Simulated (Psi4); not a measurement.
Geometry relaxation of C$_{2}$F$_{2}$ (part 1 of 3)

- system: C$_{2}$F$_{2}$, SMILES FC#CF
- method: MN15/6-311+G**, RKS (Psi4 1.11)

The geometry comes from this level: PBE0-D4/def2-TZVP.

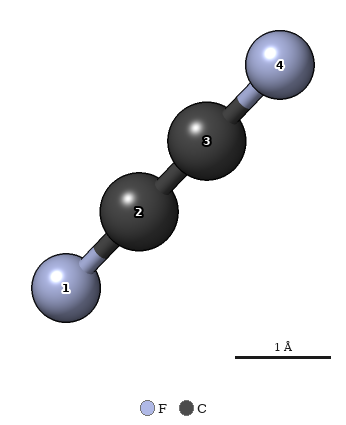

Fig. 1: The input geometry (ball-and-stick view, seen at an oblique angle; atoms are numbered from 1 in the order of the input).

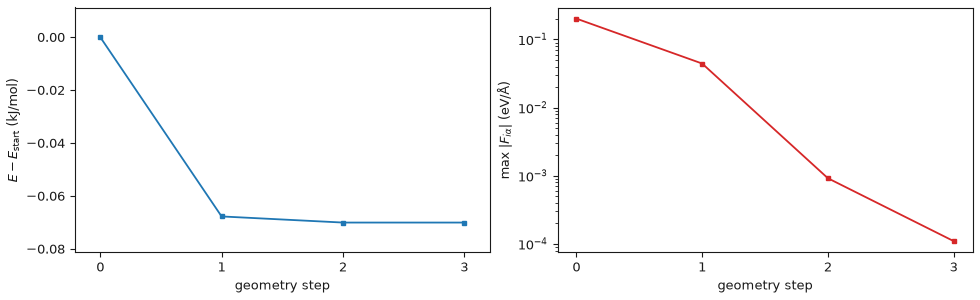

Fig. 2: Progress of the relaxation, step by step (steps are counted from 0). Over 3 geometry steps the energy falls by 0.07 kJ/mol. Largest force component: 0.2 eV/Å at the start, 0.00011 eV/Å at the end. The atoms keep their places after the best rigid fit (all moves are under 0.005 Å).

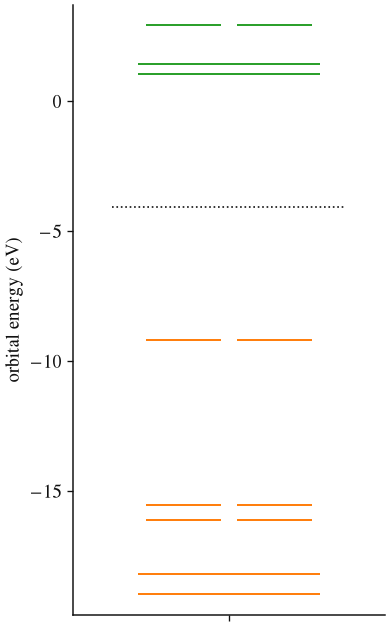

Fig. 3: Orbital energies near the frontier; the dotted line parts filled from empty levels, and levels within 0.02 eV of each other stand side by side. Highest filled −9.18 eV, lowest empty 1.04 eV, 10.22 eV apart.

These pictures come from the run below.

Input file (calc.dat):
```
memory 1.6 GB

molecule {
  0 1
  F     -0.136400     0.128000     1.852800
  C     -0.033700     0.030200     0.583200
  C      0.061400    -0.060400    -0.593400
  F      0.164100    -0.158200    -1.863000
  symmetry c1
}

set basis 6-311+G**
set puream true
set scf_type pk
set dft_radial_points 50
set dft_spherical_points 194
set g_convergence gau_tight
set geom_maxiter 50

energy_value, wavefunction = opt("mn15", return_wfn=True)
```

Launched with:
```bash
psi4 -n 1 calc.dat calc.out
```

Output:
```
Psi4 1.11 release

gradient() will perform analytic gradient computation.

   => Loading Basis Set <=

    Name: 6-311+G**
    Role: ORBITAL
    Keyword: BASIS

         ---------------------------------------------------------
                                   SCF
                              RKS Reference
                        1 Threads,   1525 MiB Core
         ---------------------------------------------------------

  ==> Geometry <==

    Molecular point group: c1
    Full point group: S2

    Geometry (in Angstrom), charge = 0, multiplicity = 1:

       Center              X                  Y                   Z               Mass
    ------------   -----------------  -----------------  -----------------  -----------------
         F            0.000040077165     0.000013538551     1.869450475597    18.998403162730
         C            0.000040077165     0.000013538551     0.591954373842    12.000000000000
         C           -0.000040077165    -0.000013538551    -0.591954373842    12.000000000000
         F           -0.000040077165    -0.000013538551    -1.869450475597    18.998403162730

  Running in c1 symmetry.

  Rotational constants: A = 893794094.21679  B =      0.11939  C =      0.11939 [cm^-1]
  Rotational constants: A = 26795272845113.36719  B =   3579.10070  C =   3579.10070 [MHz]
  Nuclear repulsion =   95.510996951943397

  Charge       = 0
  Multiplicity = 1
  Electrons    = 30
  Nalpha       = 15
  Nbeta        = 15

  ==> Algorithm <==

  SCF Algorithm Type is PK.
  DIIS enabled.
  MOM disabled.
  Fractional occupation disabled.
  Guess Type is SAD.
  Energy threshold   = 1.00e-08
  Density threshold  = 1.00e-08
  Integral threshold = 1.00e-12

  ==> Primary Basis <==

  Basis Set: 6-311+G**
    Blend: 6-311+G**
    Number of shells: 40
    Number of basis functions: 88
    Number of Cartesian functions: 92
    Spherical Harmonics?: true
    Max angular momentum: 2

  ==> DFT Potential <==

   => LibXC <=

    Version 7.1.2

   => Composite Functional: MN15 <=

   MN15 Hybrid Meta-GGA Exchange-Correlation Functional

    Deriv               =              1
    GGA                 =           TRUE
    Meta                =           TRUE

    Exchange Hybrid     =           TRUE
    MP2 Hybrid          =          FALSE

   => Exchange Functionals <=

    1.0000   XC_HYB_MGGA_X_MN15

   => Exact (HF) Exchange <=

    0.4400               HF

   => Correlation Functionals <=

    1.0000   XC_MGGA_C_MN15

   => LibXC Density Thresholds  <==

    XC_MGGA_C_MN15:  1.00E-15
    XC_HYB_MGGA_X_MN15:  1.00E-15

   => Molecular Quadrature <=

    Radial Scheme          =       TREUTLER
    Pruning Scheme         =           NONE
    Nuclear Scheme         =       TREUTLER

    Blocking Scheme        =         OCTREE
    BS radius alpha        =              1
    Pruning alpha          =              1
    Radial Points          =             50
    Spherical Points       =            194
    Total Points           =          38396
    Total Blocks           =            344
    Max Points             =            253
    Max Functions          =             83
    Weights Tolerance      =       1.00E-15

  ==> Integral Setup <==

  Using in-core PK algorithm.
   Calculation information:
      Number of atoms:                   4
      Number of AO shells:              40
      Number of primitives:             76
      Number of atomic orbitals:        92
      Number of basis functions:        88

      Integral cutoff                 1.00e-12
      Number of threads:                 1

  Performing in-core PK
  Using 15338972 doubles for integral storage.
  We computed 295594 shell quartets total.
  Whereas there are 336610 unique shell quartets.

  ==> DiskJK: Disk-Based J/K Matrices <==

    J tasked:                  Yes
    K tasked:                  Yes
    wK tasked:                  No
    Memory [MiB]:              935
    Schwarz Cutoff:          1E-12

  Cached 100.0% of DFT collocation blocks in 0.204 [GiB].

  Minimum eigenvalue in the overlap matrix is 2.5948913233E-05.
  Reciprocal condition number of the overlap matrix is 4.1777940715E-06.
    Using symmetric orthogonalization.

  ==> Pre-Iterations <==

  SCF Guess: Superposition of Atomic Densities via on-the-fly atomic UHF (no occupation information).

   -------------------------
    Irrep   Nso     Nmo
   -------------------------
     A         88      88
   -------------------------
    Total      88      88
   -------------------------

  ==> Iterations <==

                        Total Energy        Delta E     RMS |[F,P]|

   @RKS iter SAD:  -275.21754987242758   -2.75218e+02   0.00000e+00
   @RKS iter   1:  -275.49458956254455   -2.77040e-01   5.50997e-03 ADIIS/DIIS
   @RKS iter   2:  -275.55744843305354   -6.28589e-02   3.19985e-03 ADIIS/DIIS
   @RKS iter   3:  -275.59066204353229   -3.32136e-02   5.35697e-04 ADIIS/DIIS
   @RKS iter   4:  -275.59129084414718   -6.28801e-04   2.22190e-04 ADIIS/DIIS
   @RKS iter   5:  -275.59139298323845   -1.02139e-04   2.65609e-05 DIIS
   @RKS iter   6:  -275.59139472577192   -1.74253e-06   1.80050e-06 DIIS
   @RKS iter   7:  -275.59139474667876   -2.09068e-08   2.93854e-07 DIIS
   @RKS iter   8:  -275.59139474713936   -4.60602e-10   3.70090e-08 DIIS
   @RKS iter   9:  -275.59139474714675   -7.38964e-12   4.42122e-09 DIIS
  Energy and wave function converged.

  ==> Post-Iterations <==

   Electrons on quadrature grid:
      Ntotal   =   30.0000291433 ; deviation = 2.914e-05

    Orbital Energies [Eh]
    ---------------------

    Doubly Occupied:

       1A    -24.341950     2A    -24.341852     3A    -10.144829
       4A    -10.142299     5A     -1.339920     6A     -1.338306
       7A     -0.839754     8A     -0.698254     9A     -0.669708
      10A     -0.593807    11A     -0.593807    12A     -0.572136
      13A     -0.572136    14A     -0.336650    15A     -0.336650

    Virtual:

      16A      0.038429    17A      0.053006    18A      0.108094
      19A      0.108094    20A      0.109861    21A      0.109861
      22A      0.127707    23A      0.140437    24A      0.156292
      25A      0.156292    26A      0.217519    27A      0.257396
      28A      0.352771    29A      0.352771    30A      0.378766
      31A      0.388057    32A      0.405461    33A      0.405461
      34A      0.406431    35A      0.428618    36A      0.537985
      37A      0.537985    38A      0.697076    39A      0.697076
      40A      0.706671    41A      0.881140    42A      0.927529
      43A      1.004252    44A      1.111073    45A      1.111073
      46A      1.115580    47A      1.193654    48A      1.193654
      49A      1.411246    50A      1.411246    51A      1.431531
      52A      1.441516    53A      1.441516    54A      1.444377
      55A      1.502456    56A      1.502460    57A      1.922129
      58A      1.998853    59A      1.998853    60A      2.293195
      61A      2.397788    62A      2.616217    63A      2.616217
      64A      2.876537    65A      2.880890    66A      2.880890
      67A      3.277489    68A      3.359172    69A      3.715038
      70A      3.715112    71A      3.724012    72A      3.724083
      73A      3.966393    74A      3.966393    75A      4.185366
      76A      4.185366    77A      4.496439    78A      4.808133
      79A      6.100725    80A      6.100725    81A      6.168261
      82A      6.168261    83A      6.474215    84A      6.560563
      85A     22.298686    86A     23.931880    87A     63.468066
      88A     63.604181

    Final Occupation by Irrep:
              A
    DOCC [    15 ]
    NA   [    15 ]
    NB   [    15 ]

  @RKS Final Energy:  -275.59139474714675

   => Energetics <=

    Nuclear Repulsion Energy =             95.5109969519433974
    One-Electron Energy =                -569.3301063799890471
    Two-Electron Energy =                 216.3538329768227015
    DFT Exchange-Correlation Energy =     -18.1261182959238383
    Empirical Dispersion Energy =           0.0000000000000000
    VV10 Nonlocal Energy =                  0.0000000000000000
    Total Energy =                       -275.5913947471468077

Computation Completed

Properties will be evaluated at   0.000000,   0.000000,   0.000000 [a0]

Properties computed using the SCF density matrix

 Multipole Moments:

 ------------------------------------------------------------------------------------
     Multipole            Electronic (a.u.)      Nuclear  (a.u.)        Total (a.u.)
 ------------------------------------------------------------------------------------

 L = 1.  Multiply by 2.5417464519 to convert [e a0] to [Debye]
 Dipole X            :          0.0000000            0.0000000            0.0000000
 Dipole Y            :          0.0000000            0.0000000            0.0000000
 Dipole Z            :          0.0000000           -0.0000000            0.0000000
 Magnitude           :                                                    0.0000000

 ------------------------------------------------------------------------------------

	total time  =          2 seconds =       0.03 minutes

         ------------------------------------------------------------
                                   SCF GRAD
         ------------------------------------------------------------

  ==> Geometry <==

    Molecular point group: c1
    Full point group: S2

    Geometry (in Angstrom), charge = 0, multiplicity = 1:

       Center              X                  Y                   Z               Mass
    ------------   -----------------  -----------------  -----------------  -----------------
         F            0.000040077165     0.000013538551     1.869450475597    18.998403162730
         C            0.000040077165     0.000013538551     0.591954373842    12.000000000000
         C           -0.000040077165    -0.000013538551    -0.591954373842    12.000000000000
         F           -0.000040077165    -0.000013538551    -1.869450475597    18.998403162730

  Nuclear repulsion =   95.510996951943397

  ==> Basis Set <==

  Basis Set: 6-311+G**
    Blend: 6-311+G**
    Number of shells: 40
    Number of basis functions: 88
    Number of Cartesian functions: 92
    Spherical Harmonics?: true
    Max angular momentum: 2

  ==> DirectJKGrad: Integral-Direct SCF Gradients <==

    Gradient:                    1
    J tasked:                  Yes
    K tasked:                  Yes
    wK tasked:                  No
    Integrals threads:           1
    Schwarz Cutoff:          1E-12

   => Molecular Quadrature <=

    Radial Scheme          =       TREUTLER
    Pruning Scheme         =           NONE
    Nuclear Scheme         =       TREUTLER

    Blocking Scheme        =         OCTREE
    BS radius alpha        =              1
    Pruning alpha          =              1
    Radial Points          =             50
    Spherical Points       =            194
    Total Points           =          38396
    Total Blocks           =            344
    Max Points             =            253
    Max Functions          =             83
    Weights Tolerance      =       1.00E-15

  -Total Gradient:
     Atom            X                  Y                   Z
    ------   -----------------  -----------------  -----------------
       1       -0.000001667624    -0.000000563344    -0.003952816515
       2        0.000004986490     0.000001684497     0.002546500400
       3       -0.000004986491    -0.000001684497    -0.002546500400
       4        0.000001667624     0.000000563344     0.003952816515

	total time  =          1 seconds =       0.02 minutes

    			-----------------------------------------

    			 OPTKING 3.0: for geometry optimizations

    			        with contributions from

    			-----------------------------------------

	                            ===> Fragment 1 <==

	 Z (Atomic Numbers)          Masses                          Geom
	       9.000000            18.998403          0.00007573  0.00002558  3.53274940
	       6.000000            12.000000          0.00007573  0.00002558  1.11863165
	       6.000000            12.000000         -0.00007573 -0.00002558 -1.11863165
	       9.000000            18.998403         -0.00007573 -0.00002558 -3.53274940

	 - Coordinate -           - BOHR/RAD -       - ANG/DEG -
	 R(1,2)           =         2.414118           1.277496
	 R(2,3)           =         2.237263           1.183909
	 R(3,4)           =         2.414118           1.277496
	 L(1,2,3)         =         3.141521         179.995906
	 l(1,2,3)         =         3.141593         180.000000
	 L(2,3,4)         =         3.141521         179.995906
	 l(2,3,4)         =         3.141593         180.000000

	        --- Internal Coordinate Step in ANG or DEG, aJ/ANG or AJ/DEG ---
	-------------------------------------------------------------------------------
	           Coordinate      Previous         Force          Change          New
	           ----------      --------        ------          ------        ------
	               R(1,2)       1.27750        0.03257        0.00283       1.28033
	               R(2,3)       1.18391        0.01159        0.00066       1.18457
	               R(3,4)       1.27750        0.03257        0.00283       1.28033
	             L(1,2,3)     179.99591        0.00000        0.00094     179.99685
	             l(1,2,3)     180.00000        0.00000        0.00000     180.00000
	             L(2,3,4)     179.99591        0.00000        0.00094     179.99685
	             l(2,3,4)     180.00000        0.00000        0.00000     180.00000
	-------------------------------------------------------------------------------

	                                 ==> Convergence Check <==

	Measures of convergence in internal coordinates in au.

	Criteria marked as inactive (o), active & met (*), and active & unmet ( ).
```

Time and hardware: the Psi4 run behind this (4 atoms in its input, 3 SCF iterations) took 12 s on one thread of AMD EPYC 9R45 (Zen 5). The host was shared with other jobs.
